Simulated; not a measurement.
C2H7NSi (charge +1): geometry relaxation

System: C2H7NSi, charge +1, multiplicity 2.
Method: PBE0/def2-SVP, UKS.

The geometry comes from this level: PBE0-D4/def2-TZVP. Figures and captions count atoms from 1; the log counts them from 0 in places.

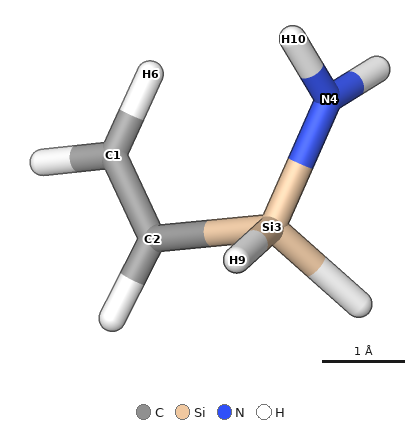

The structure as given in the input (stick view, seen at a tilt; atoms are numbered from 1 in the order of the input).

**Key numbers**

```csv
quantity,value
outcome,converged
total energy,−423.866148 hartree
basis functions,95
largest force,0.008 eV/Å
⟨S²⟩,0.762
SCF solution under orbital rotations,stable
hardware,"1 thread of Arm Neoverse V2, 24 GiB of memory available, shared host"
wall time,1.8 min
peak memory,0.26 GiB
```

**Input**
```yaml
crystal:
  periodic: [false, false, false]
  atoms:
    - symbol: C
      position_ang: [-0.676100, 1.337000, -0.945000]
    - symbol: C
      position_ang: [0.089300, 1.208600, 0.135100]
    - symbol: Si
      position_ang: [0.596500, -0.444500, 0.832600]
    - symbol: "N"
      position_ang: [0.002900, -1.803700, -0.028600]
    - symbol: H
      position_ang: [-0.967100, 2.304600, -1.344700]
    - symbol: H
      position_ang: [-1.046800, 0.465600, -1.479100]
    - symbol: H
      position_ang: [0.433000, 2.116700, 0.631600]
    - symbol: H
      position_ang: [0.099500, -0.536600, 2.232600]
    - symbol: H
      position_ang: [2.083200, -0.516700, 0.836000]
    - symbol: H
      position_ang: [0.404900, -2.086000, -0.906300]
    - symbol: H
      position_ang: [-0.953800, -2.102100, 0.056300]
basis:
  gaussian:
    orbitals: def2-SVP
total_charge: 1
magnetization:
  spin_polarized: true
  initial_magnetization: 1
hamiltonian:
  xc: pbe0
relax: {}
```

Command:
```bash
dft run job.yaml --threads 1 --pin off --max-ram 3480MiB --events-out events.jsonl --progress --plain --runs-dir runs
```

**What the program printed**
```
The last accepted step is kept in runs//last_step.txt (removed where the run ends without a failure and the disk answers)
Functional definition: PBE0
  name "PBE0"
  parameter a = 0.25
  parameter kappa = 0.804
  parameter beta = 0.06672455060314922
  exchange = (1 - a)*pbe_x(kappa = kappa, mu = beta*pi^2/3) + a*exact_x
  correlation = pbe_c(beta = beta)
1048 factors; integrals over basis functions are off by at most 6.2e-4 eV
mean field evaluation 1: about -11516.1390 eV, gradient 5.8e1 eV
mean field evaluation 2: about -11488.1859 eV, gradient 8.9e1 eV
mean field evaluation 4: about -11529.6586 eV, gradient 2.5e1 eV
mean field evaluation 8: about -11533.2725 eV, gradient 8.9e-1 eV
mean field evaluation 16: about -11533.2950 eV, gradient 1.6e-2 eV
mean field evaluation 32: about -11533.2967 eV, gradient 1.5e-5 eV
mean field -11533.29667173 eV, -423.8408351369 hartree, gradient 5.0e-6 eV, S^2 0.759564; 3 other end points of the search recorded, 0 dependent functions left out
the calculation of the forces begins
reference -11533.29669724 eV, -423.8408360742 hartree; 20, 19 occupied and 75, 76 virtual orbitals, 1048 factors
relax step   1: F+E_penalty+E_count = -11533.29667173 eV  Δ(F+E_penalty+E_count) = +0.000e0 eV  max|allowed force component| = 2.672e0 eV/Å  Δτ_max = 0.0000 Å  (197 SCF iters, accepted)
these checks for a lower state are left out or cut short: starts, cluster_reference, orbital_swaps, neighbouring_geometries, increment
1048 factors; integrals over basis functions are off by at most 6.8e-4 eV
mean field evaluation 64: about -11533.5922 eV, gradient 1.5e-5 eV
mean field -11533.59222710 eV, -423.8516965965 hartree, gradient 1.5e-5 eV, S^2 0.759359; 1 other end points of the search recorded, 0 dependent functions left out
[... from here on the field's lines of each further geometry are left out, up to the last ...]
relax step   2: F+E_penalty+E_count = -11533.59222710 eV  Δ(F+E_penalty+E_count) = -2.956e-1 eV  max|allowed force component| = 9.089e-1 eV/Å  Δτ_max = 0.1949 Å  (56 SCF iters, accepted)
relax step   3: F+E_penalty+E_count = -11533.63678934 eV  Δ(F+E_penalty+E_count) = -4.456e-2 eV  max|allowed force component| = 1.027e0 eV/Å  Δτ_max = 0.1989 Å  (45 SCF iters, accepted)
relax step   4: F+E_penalty+E_count = -11533.69811152 eV  Δ(F+E_penalty+E_count) = -6.132e-2 eV  max|allowed force component| = 5.837e-1 eV/Å  Δτ_max = 0.2000 Å  (39 SCF iters, accepted)
relax step   5: F+E_penalty+E_count = -11533.74253573 eV  Δ(F+E_penalty+E_count) = -4.442e-2 eV  max|allowed force component| = 1.987e-1 eV/Å  Δτ_max = 0.2000 Å  (38 SCF iters, accepted)
relax step   6: F+E_penalty+E_count = -11533.77139172 eV  Δ(F+E_penalty+E_count) = -2.886e-2 eV  max|allowed force component| = 5.563e-1 eV/Å  Δτ_max = 0.1933 Å  (40 SCF iters, accepted)
relax step   7: F+E_penalty+E_count = -11533.79448838 eV  Δ(F+E_penalty+E_count) = -2.310e-2 eV  max|allowed force component| = 9.782e-1 eV/Å  Δτ_max = 0.1950 Å  (39 SCF iters, accepted)
relax step   8: F+E_penalty+E_count = -11533.83218394 eV  Δ(F+E_penalty+E_count) = -3.770e-2 eV  max|allowed force component| = 7.418e-1 eV/Å  Δτ_max = 0.1947 Å  (38 SCF iters, accepted)
relax step   9: F+E_penalty+E_count = -11533.90168838 eV  Δ(F+E_penalty+E_count) = -6.950e-2 eV  max|allowed force component| = 2.792e-1 eV/Å  Δτ_max = 0.2000 Å  (38 SCF iters, accepted)
relax step  10: F+E_penalty+E_count = -11533.93562780 eV  Δ(F+E_penalty+E_count) = -3.394e-2 eV  max|allowed force component| = 1.573e-1 eV/Å  Δτ_max = 0.2000 Å  (37 SCF iters, accepted)
relax step  11: F+E_penalty+E_count = -11533.95906248 eV  Δ(F+E_penalty+E_count) = -2.343e-2 eV  max|allowed force component| = 3.779e-1 eV/Å  Δτ_max = 0.2000 Å  (37 SCF iters, accepted)
relax step  12: F+E_penalty+E_count = -11533.96923346 eV  Δ(F+E_penalty+E_count) = -1.017e-2 eV  max|allowed force component| = 4.570e-1 eV/Å  Δτ_max = 0.1635 Å  (37 SCF iters, accepted)
relax step  13: F+E_penalty+E_count = -11533.97645532 eV  Δ(F+E_penalty+E_count) = -7.222e-3 eV  max|allowed force component| = 3.356e-1 eV/Å  Δτ_max = 0.0886 Å  (37 SCF iters, accepted)
relax step  14: F+E_penalty+E_count = -11533.98313242 eV  Δ(F+E_penalty+E_count) = -6.677e-3 eV  max|allowed force component| = 1.172e-1 eV/Å  Δτ_max = 0.0603 Å  (36 SCF iters, accepted)
relax step  15: F+E_penalty+E_count = -11533.98478381 eV  Δ(F+E_penalty+E_count) = -1.651e-3 eV  max|allowed force component| = 3.678e-2 eV/Å  Δτ_max = 0.0302 Å  (37 SCF iters, accepted)
relax step  16: F+E_penalty+E_count = -11533.98480513 eV  Δ(F+E_penalty+E_count) = -2.132e-5 eV  max|allowed force component| = 7.284e-2 eV/Å  Δτ_max = 0.0425 Å  (38 SCF iters, accepted)
relax step  17: F+E_penalty+E_count = -11533.98541605 eV  Δ(F+E_penalty+E_count) = -6.109e-4 eV  max|allowed force component| = 1.674e-2 eV/Å  Δτ_max = 0.0231 Å  (33 SCF iters, accepted)
the calculation of the forces begins
reference -11533.98548235 eV, -423.8661484602 hartree; 20, 19 occupied and 75, 76 virtual orbitals, 1048 factors
relax step  18: F+E_penalty+E_count = -11533.98545641 eV  Δ(F+E_penalty+E_count) = -4.036e-5 eV  max|allowed force component| = 6.557e-3 eV/Å  Δτ_max = 0.0038 Å  (29 SCF iters, accepted)
1048 factors; integrals over basis functions are off by at most 9.3e-4 eV
mean field evaluation 192: about -11533.9853 eV, gradient 1.2e-1 eV
```

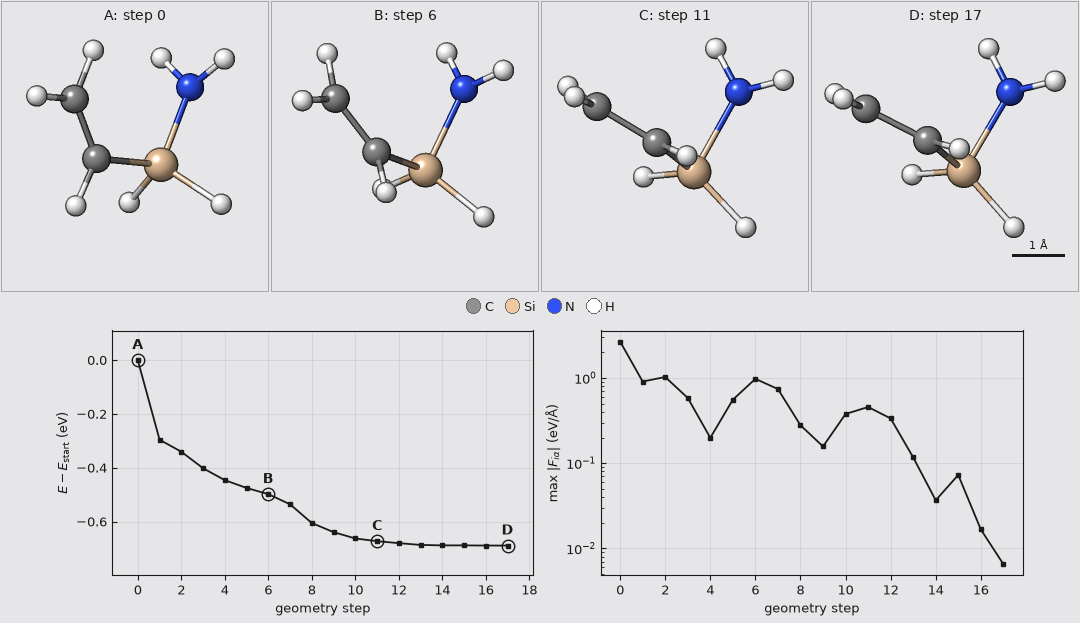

Frames of the relaxation (ball-and-stick view, seen at a tilt) above the curves, on which the letters mark them (the first geometry is step 0 here and step 1 in the log).

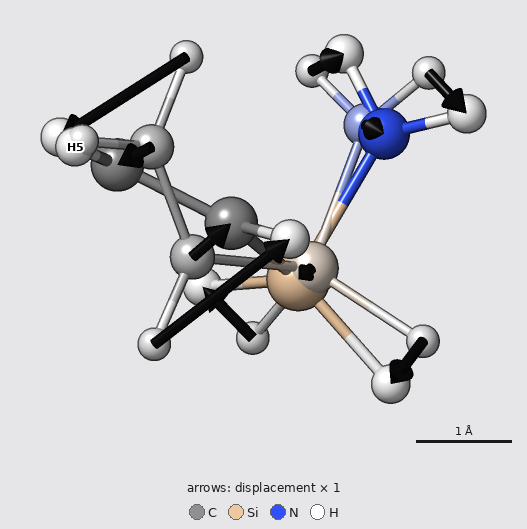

Start (faint) and end (solid) with the displacements as black arrows, at true length (ball-and-stick view, seen at a tilt). The two geometries are laid on each other by the best rigid fit. H7 moves most after the best rigid fit: 1.91 Å. By element the largest moves are H 1.91 Å, C 0.56 Å, N 0.33 Å, Si 0.22 Å. Distances before and after: Si3–N4 1.715 → 1.791 Å, C1–C2 1.330 → 1.352 Å, C2–Si3 1.865 → 1.884 Å, N4–H10 1.006 → 1.024 Å. Among the angles that change: C2–Si3–N4 114.9° → 91.6°, H8–Si3–H9 109.2° → 118.3°, C2–Si3–H8 108.4° → 113.5°. After 17 geometry steps the energy has fallen by 0.689 eV. Largest force component: 2.7 eV/Å at the start, 0.0066 eV/Å at the end. (Atoms are counted from 1 in the order of the input.)

```
mean field -11533.98545641 eV, -423.8661475070 hartree, gradient 1.9e-5 eV, S^2 0.762347; 1 other end points of the search recorded, 0 dependent functions left out
the calculation of the forces begins
reference -11533.98548235 eV, -423.8661484602 hartree; 20, 19 occupied and 75, 76 virtual orbitals, 1048 factors
Total energy: -11533.98548235 eV, -423.8661484602 hartree
Atom 0 at    -0.947800     1.449471    -0.614146 Å, force     0.003295    -0.001709     0.001958 eV/Å
Atom 1 at     0.251815     0.928134    -0.273224 Å, force    -0.006557     0.003119    -0.002280 eV/Å
Atom 2 at     0.448624    -0.396432     1.052162 Å, force    -0.003886    -0.003053    -0.003851 eV/Å
Atom 3 at     0.366132    -1.703453    -0.169499 Å, force     0.004918     0.004416     0.004842 eV/Å
Atom 4 at    -1.010271     2.322154    -1.277055 Å, force    -0.000463     0.000807    -0.000176 eV/Å
Atom 5 at    -1.899489     1.071028    -0.222928 Å, force    -0.000332    -0.001206     0.002165 eV/Å
Atom 6 at     1.166745     1.263111    -0.780379 Å, force     0.005186    -0.000305    -0.000638 eV/Å
Atom 7 at    -0.733923    -0.535240     1.928440 Å, force    -0.000336     0.001023    -0.000120 eV/Å
Atom 8 at     1.788644    -0.420386     1.673916 Å, force     0.001648     0.000793     0.001497 eV/Å
Atom 9 at     1.152417    -1.950414    -0.777784 Å, force    -0.000252    -0.001667    -0.001209 eV/Å
Atom 10 at    -0.517393    -2.085074    -0.519003 Å, force    -0.003221    -0.002218    -0.002188 eV/Å
Dipole moment:    -0.044075    -0.307542    -0.307228 e Å
```

**Trajectory as extended XYZ (Å, eV, eV/Å), 9 of the 18 frames kept, from step=1 to step=18**
```
11
Properties=species:S:1:pos:R:3:forces:R:3 step=1 energy=-11533.29667
C    -0.6761    1.3370   -0.9450   -0.0165  -0.5438  -0.2003
C     0.0893    1.2086    0.1351   -0.7170   0.4479  -0.9932
Si    0.5965   -0.4445    0.8326    1.0250   0.8881   2.6717
N     0.0029   -1.8037   -0.0286   -0.2577   0.2642  -0.7055
H    -0.9671    2.3046   -1.3447   -0.2464   0.4148   0.0856
H    -1.0468    0.4656   -1.4791   -0.0850  -0.0149  -0.3987
H     0.4330    2.1167    0.6316    0.6943  -0.0329   0.4621
H     0.0995   -0.5366    2.2326   -0.1752  -0.1557  -0.1396
H     2.0832   -0.5167    0.8360    0.1041  -0.0932  -0.3379
H     0.4049   -2.0860   -0.9063    0.4529  -0.5405  -0.7081
H    -0.9538   -2.1021    0.0563   -0.7785  -0.6341   0.2639
11
Properties=species:S:1:pos:R:3:forces:R:3 step=3 energy=-11533.63679
C    -0.7564    1.3826   -0.9547    0.2921   0.7899  -0.4623
C     0.0880    1.1954    0.0749   -0.2141   0.1263  -0.1639
Si    0.5599   -0.4322    0.9412    0.1624   0.3123   0.3074
N     0.0122   -1.7640   -0.0621   -0.5167  -0.6143  -0.0963
H    -0.9786    2.4388   -1.2970    0.0096  -1.0273   0.4005
H    -1.1755    0.5640   -1.5616   -0.0675   0.2611   0.2329
H     0.6415    2.0502    0.5149   -0.0215  -0.2205  -0.1110
H    -0.0338   -0.5694    2.2936    0.0178  -0.0244  -0.1035
H     2.0513   -0.5081    0.8367   -0.0659   0.0153   0.0626
H     0.5106   -2.1103   -0.8907   -0.0741   0.1207   0.0921
H    -0.8536   -2.3041    0.1255    0.4780   0.2609  -0.1585
11
Properties=species:S:1:pos:R:3:forces:R:3 step=5 energy=-11533.74254
C    -0.7991    1.4012   -0.9209   -0.1414  -0.0959  -0.0679
C     0.1611    1.1604   -0.0144    0.1280   0.0395   0.0507
Si    0.5280   -0.4241    0.9712   -0.0628   0.1108   0.1320
N     0.0701   -1.7696   -0.0800    0.1153  -0.0409  -0.0594
H    -0.9851    2.4330   -1.2595    0.0125  -0.1304   0.0260
H    -1.4478    0.6203   -1.3469    0.0941   0.1988   0.1044
H     0.8926    1.9449    0.2567   -0.0880  -0.0752  -0.1137
H    -0.2227   -0.5507    2.2417    0.0266  -0.0017  -0.0548
H     2.0142   -0.4961    1.0470   -0.0071  -0.0209   0.0358
H     0.6153   -2.0207   -0.9101   -0.0425  -0.0084   0.0059
H    -0.7609   -2.3556    0.0356   -0.0346   0.0241  -0.0589
11
Properties=species:S:1:pos:R:3:forces:R:3 step=7 energy=-11533.79449
C    -0.8410    1.3678   -0.8649   -0.9782  -0.3122   0.0403
C     0.2161    1.1166   -0.0798    0.5966   0.0181   0.1723
Si    0.5164   -0.4124    1.0157    0.0566   0.1357   0.1339
N     0.1393   -1.7311   -0.1136   -0.0505  -0.1182  -0.1630
H    -0.9698    2.3808   -1.2727   -0.0197  -0.1076  -0.1102
H    -1.6816    0.6461   -1.0505    0.7554   0.5749   0.0763
H     1.0608    1.8424   -0.0146   -0.3396  -0.3146  -0.1426
H    -0.3700   -0.5401    2.1959    0.0178  -0.0122  -0.0725
H     1.9846   -0.5114    1.2533   -0.1179   0.0173   0.0153
H     0.7526   -1.9554   -0.9058   -0.0657  -0.0108   0.0878
H    -0.7419   -2.2605   -0.1427    0.1454   0.1296  -0.0376
11
Properties=species:S:1:pos:R:3:forces:R:3 step=9 energy=-11533.90169
C    -0.9002    1.3698   -0.7499   -0.1001  -0.1179  -0.0465
C     0.2573    1.0415   -0.1356    0.0761   0.2792  -0.2745
Si    0.5058   -0.3946    1.0496    0.0696  -0.2337   0.1869
N     0.2170   -1.6914   -0.1486   -0.0290  -0.0125  -0.0290
H    -0.9902    2.3335   -1.2720   -0.0154  -0.0832   0.0003
H    -1.7973    0.7267   -0.7628    0.1979   0.2167   0.1341
H     1.1681    1.6420   -0.3320   -0.2234  -0.1429   0.0452
H    -0.5162   -0.5373    2.1103    0.0077   0.0087  -0.0429
H     1.9304   -0.4794    1.4552   -0.0777  -0.0004   0.0031
H     0.8877   -1.9398   -0.8819    0.0343   0.0163   0.0355
H    -0.6968   -2.1281   -0.3118    0.0601   0.0698  -0.0122
11
Properties=species:S:1:pos:R:3:forces:R:3 step=12 energy=-11533.96923
C    -0.9489    1.4156   -0.6407    0.0935  -0.3156   0.0872
C     0.2620    0.9404   -0.2386   -0.1023   0.2955  -0.1598
Si    0.4690   -0.3944    1.0765    0.0127  -0.0487  -0.0257
N     0.3334   -1.6753   -0.1735   -0.1547  -0.0810  -0.0935
H    -1.0034    2.2814   -1.3156   -0.0327  -0.0123   0.0702
H    -1.9207    0.9861   -0.3172    0.4570   0.1842  -0.0741
H     1.1994    1.3310   -0.6918   -0.4036  -0.1549   0.1188
H    -0.6861   -0.5398    1.9940    0.0572   0.0137  -0.0560
H     1.8350   -0.4458    1.6480   -0.0844   0.0086  -0.0142
H     1.1001   -1.9361   -0.8046   -0.0725   0.0414   0.0731
H    -0.5744   -2.0203   -0.5161    0.2298   0.0690   0.0739
11
Properties=species:S:1:pos:R:3:forces:R:3 step=14 energy=-11533.98313
C    -0.9484    1.4455   -0.6096    0.0387  -0.1172  -0.1059
C     0.2515    0.9211   -0.2710   -0.0183   0.0613   0.0661
Si    0.4536   -0.3956    1.0608   -0.0855  -0.0282  -0.0330
N     0.3570   -1.6915   -0.1713    0.0478   0.0061   0.0267
H    -1.0089    2.3073   -1.2863   -0.0119   0.0339   0.0285
H    -1.9013    1.0566   -0.2319    0.0045   0.0403   0.0480
H     1.1659    1.2549   -0.7780    0.0243   0.0186  -0.0244
H    -0.7260   -0.5237    1.9408   -0.0124  -0.0062   0.0195
H     1.7945   -0.4369    1.6769    0.0240   0.0178  -0.0010
H     1.1498   -1.9255   -0.7752    0.0016  -0.0347  -0.0362
H    -0.5223   -2.0693   -0.5346   -0.0126   0.0082   0.0118
11
Properties=species:S:1:pos:R:3:forces:R:3 step=16 energy=-11533.98481
C    -0.9503    1.4603   -0.6170   -0.0363  -0.0472   0.0506
C     0.2440    0.9277   -0.2766    0.0548   0.0093   0.0033
Si    0.4482   -0.3994    1.0495   -0.0297  -0.0117  -0.0728
N     0.3708   -1.7149   -0.1669   -0.0097   0.0475   0.0408
H    -1.0041    2.3412   -1.2684    0.0051   0.0149  -0.0257
H    -1.9074    1.0846   -0.2349    0.0199   0.0018   0.0002
H     1.1616    1.2654   -0.7794   -0.0159  -0.0209   0.0174
H    -0.7307   -0.5435    1.9301   -0.0007   0.0018  -0.0045
H     1.7894   -0.4139    1.6691    0.0027   0.0042  -0.0032
H     1.1569   -1.9592   -0.7770   -0.0138  -0.0039  -0.0003
H    -0.5128   -2.1053   -0.5081    0.0237   0.0042  -0.0057
11
Properties=species:S:1:pos:R:3:forces:R:3 step=18 energy=-11533.98546
C    -0.9478    1.4495   -0.6141    0.0033  -0.0017   0.0020
C     0.2518    0.9281   -0.2732   -0.0066   0.0031  -0.0023
Si    0.4486   -0.3964    1.0522   -0.0039  -0.0031  -0.0039
N     0.3661   -1.7035   -0.1695    0.0049   0.0044   0.0048
H    -1.0103    2.3222   -1.2771   -0.0005   0.0008  -0.0002
H    -1.8995    1.0710   -0.2229   -0.0003  -0.0012   0.0022
H     1.1667    1.2631   -0.7804    0.0052  -0.0003  -0.0006
H    -0.7339   -0.5352    1.9284   -0.0003   0.0010  -0.0001
H     1.7886   -0.4204    1.6739    0.0016   0.0008   0.0015
H     1.1524   -1.9504   -0.7778   -0.0003  -0.0017  -0.0012
H    -0.5174   -2.0851   -0.5190   -0.0032  -0.0022  -0.0022
```

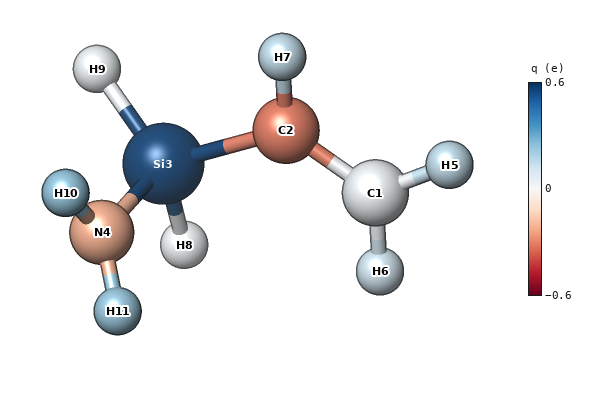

Mulliken charges, as the colour of each atom (ball-and-stick view, seen at a tilt; atoms are numbered from 1 in the order of the input). By element: C −0.31 to +0.03, Si +0.57, N −0.21 and H +0.03 to +0.22 e.
